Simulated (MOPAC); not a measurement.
# C2H6F2Ti (SMILES [CH3][Ti]([CH3])([F])[F]) at PM6-D3H4

What is the vertical ionisation energy of C2H6F2Ti at PM6-D3H4? 

The results are computed with MOPAC 23.2.5.

3 further runs of the same task are left out: 1 that didn't finish, 2 set aside as unsound or not needed.

### 1 Starting point

C2H6F2Ti: 11 atoms, total charge 0, spin state singlet. As SMILES, `[CH3][Ti]([CH3])([F])[F]`. The shape was relaxed beforehand at PM6-D3H4.

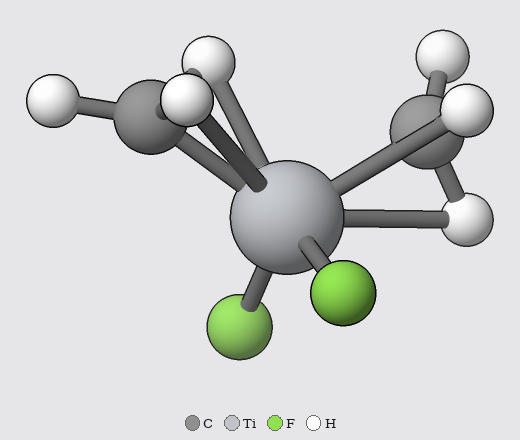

Viewed from a chosen angle; carbon grey, titanium light grey, fluorine green, hydrogen white.

### 2 Vibrational wavenumbers at PM6-D3H4

c2h6f2ti.mop reads:

```
PM6-D3H4 FORCE THERMO(200,600,200) AUX(PRECISION=6) THREADS=1
C2H6F2Ti charge 0

C -1.570347 1 0.288821 1 0.299333 1
Ti 0.138292 1 0.123281 1 -0.700257 1
C 1.605786 1 -0.639430 1 0.285293 1
F -0.208307 1 -0.925200 1 -2.112616 1
F 0.570080 1 1.796135 1 -1.259712 1
H -2.135205 1 -0.295234 1 1.045269 1
H -1.272313 1 1.310283 1 0.716629 1
H -2.173585 1 0.402581 1 -0.664285 1
H 2.411138 1 -1.387343 1 0.332152 1
H 0.607526 1 -0.979697 1 0.841722 1
H 1.951782 1 0.388994 1 0.653786 1
```

Launch:

```sh
$ mopac c2h6f2ti.mop
```

c2h6f2ti.out:

```text
MOPAC v23.2.5
PM6-D3H4 CALCULATION RESULTS
[...]
           Empirical Formula: C2 H6 Ti F2  =    11 atoms
      MOLECULAR POINT GROUP   :   C1
[...]
 DIPOLE           X         Y         Z       TOTAL
 POINT-CHG.    -1.493     3.062    -0.364     3.426
 HYBRID        -0.533    -0.227    -0.449     0.733
 SUM           -2.025     2.835    -0.814     3.578
          GRADIENT NORM =   0.05099
[...]
          ZERO POINT ENERGY      40.550 KCAL/MOL
[...]
 FREQUENCY           104.25         Ti 2 -- H 11         +15.9% (374.2%)     27.8%
[...]
 FREQUENCY           117.57         Ti 2 -- H  8         +19.3% (456.4%)      0.7%
[...]
 FREQUENCY          2556.28         C  3 -- H 11         +49.7% ( 96.2%)     99.9%
[...]
 FREQUENCY          2590.96         C  1 -- H  8         +26.2% ( 68.0%)     96.8%
[...]
 FREQUENCY          2739.70         C  3 -- H  9         +87.2% ( 95.1%)     99.9%
[...]
 FREQUENCY          2756.17         C  1 -- H  6         +72.7% ( 88.9%)    100.0%
[...]
   TEMP. (K)   PARTITION FUNCTION   H.O.F.    ENTHALPY  HEAT CAPACITY ENTROPY
                                   KCAL/MOL   CAL/MOLE    CAL/K/MOL  CAL/K/MOL
 298.00  VIB.     0.2071D+03                  3910.5998    23.7726    23.7205
         ROT.     0.1663D+06                   888.2803     2.9808    26.8696
         INT.     0.3442D+08                  4798.8801    26.7534    50.5901
         TRA.     0.1207D+28                  1480.4672     4.9680    40.1573
         TOT.                     -157.113    6279.3473    31.7214    90.7474
 200.00  VIB.     0.2231D+02                  1837.8192    18.2603    15.3590
         ROT.     0.9141D+05                   596.1613     2.9808    25.6809
[...]
           FORCE CONSTANT IN CARTESIAN COORDINATES (Millidynes/A)
    ATOM   CHEMICAL       X               Y               Z
   NUMBER   SYMBOL  FORCE CONSTANT  FORCE CONSTANT  FORCE CONSTANT
      1       C        4.938557        4.754087        4.747387
      2      Ti        3.515601        4.510224        5.209982
      3       C        5.010510        4.269513        4.677354
      4       F        0.454332        0.990471        2.554384
      5       F        0.466944        1.083446        2.331697
      6       H        2.310111        1.620997        1.206848
      7       H        0.365213        0.512418        3.685196
      8       H        0.396807        3.368383        0.853132
      9       H        2.179259        1.729863        1.208638
     10       H        2.586382        0.580069        0.865746
[...]
 * JOB ENDED NORMALLY *
[...]
```

Wall time 0.36 s (1 thread of Arm Neoverse N1, shared host).

### 3 The doublet cation: the energy at PM6-D3H4

input.mop reads:

```
PM6-D3H4 DOUBLET CHARGE=1 1SCF DISP UHF AUX(PRECISION=6) THREADS=1
C2H6F2Ti, PM6-D3H4

C     -1.570347 +1     0.288821 +1     0.299333 +1
Ti     0.138292 +1     0.123281 +1    -0.700257 +1
C      1.605786 +1    -0.639430 +1     0.285293 +1
F     -0.208307 +1    -0.925200 +1    -2.112616 +1
F      0.570080 +1     1.796135 +1    -1.259712 +1
H     -2.135205 +1    -0.295234 +1     1.045269 +1
H     -1.272313 +1     1.310283 +1     0.716629 +1
H     -2.173585 +1     0.402581 +1    -0.664285 +1
H      2.411138 +1    -1.387343 +1     0.332152 +1
H      0.607526 +1    -0.979697 +1     0.841722 +1
H      1.951782 +1     0.388994 +1     0.653786 +1
```

Launch:

```sh
$ mopac input.mop
```

input.out, shortened:

```text
MOPAC v23.2.5
PM6-D3H4 CALCULATION RESULTS
[...]
           Empirical Formula: C2 H6 Ti F2  =    11 atoms
      MOLECULAR POINT GROUP   :   C1
[...]
     SCF FIELD WAS ACHIEVED
[...]
                              SUM =         62.33975 KCAL/MOL = FINAL HEAT OF FORMATION
          TOTAL ENERGY            =      -1330.10985 EV
          ELECTRONIC ENERGY       =      -3501.49206 EV
          CORE-CORE REPULSION     =       2171.38220 EV
          COSMO AREA              =        126.58 SQUARE ANGSTROMS
          COSMO VOLUME            =        119.38 CUBIC ANGSTROMS
          IONIZATION POTENTIAL    =         15.125564 EV
          ALPHA SOMO LUMO (EV)    =        -15.605 -7.234
          BETA  SOMO LUMO (EV)    =        -15.126 -9.070
          NO. OF ALPHA ELECTRONS  =         16
          NO. OF BETA  ELECTRONS  =         15
          MOLECULAR WEIGHT        =        115.9662         POINT GROUP:  C1
[...]
                             CARTESIAN COORDINATES
   1    C       -1.570347000     0.288821000     0.299333000
[...]
              NET ATOMIC CHARGES AND DIPOLE CONTRIBUTIONS
  ATOM NO.   TYPE          CHARGE      No. of ELECS.   s-Pop       p-Pop       d-Pop
    1          C          -0.425774        4.4258     1.16572     3.26006
    2         Ti           1.322733        2.6773     0.01634     0.61333     2.04760
    3          C          -0.570242        4.5702     1.15191     3.41833
    4          F          -0.336800        7.3368     1.93196     5.40484
    5          F          -0.368496        7.3685     1.93368     5.43482
    6          H           0.242170        0.7578     0.75783
    7          H           0.248340        0.7517     0.75166
    8          H           0.266197        0.7338     0.73380
    9          H           0.233840        0.7662     0.76616
   10          H           0.173883        0.8261     0.82612
   11          H           0.214150        0.7858     0.78585
 DIPOLE           X         Y         Z       TOTAL
 POINT-CHG.    -3.089    -0.713     6.405     7.146
 HYBRID        -0.342     0.451     0.121     0.579
 SUM           -3.431    -0.261     6.525     7.377
[...]
                    (S**2)  =    0.767669
[...]
 * JOB ENDED NORMALLY *
[...]
```

It took 0.06 s on 1 thread of Arm Neoverse N1, shared host.

### 4 Outcome

At PM6-D3H4:

| quantity | value |
| --- | --- |
| run 2, PM6-D3H4: heat of formation | -157.1 kcal/mol |
| run 2, PM6-D3H4: lowest harmonic wavenumber | 104 cm⁻¹ |
| run 2, PM6-D3H4: highest harmonic wavenumber | 2756 cm⁻¹ |
| run 2, PM6-D3H4: zero-point energy | 169.7 kJ/mol |
| doublet cation: total energy | -48.88064 Eh |
| doublet cation: HOMO energy (over α and β) | -15.13 eV |
| doublet cation: LUMO energy (over α and β) | -9.07 eV |
| doublet cation: dispersion energy | -4.66 kJ/mol |
| doublet cation: heat of formation | 62.3 kcal/mol |
| doublet cation: ⟨S²⟩ | 0.768 |
| vertical ionisation energy (to the doublet cation) | 9.516 eV |

Removing an electron at fixed nuclei costs 9.52 eV (918 kJ/mol). All 27 modes (run 2, PM6-D3H4) are real, so the shape is a minimum at this level.
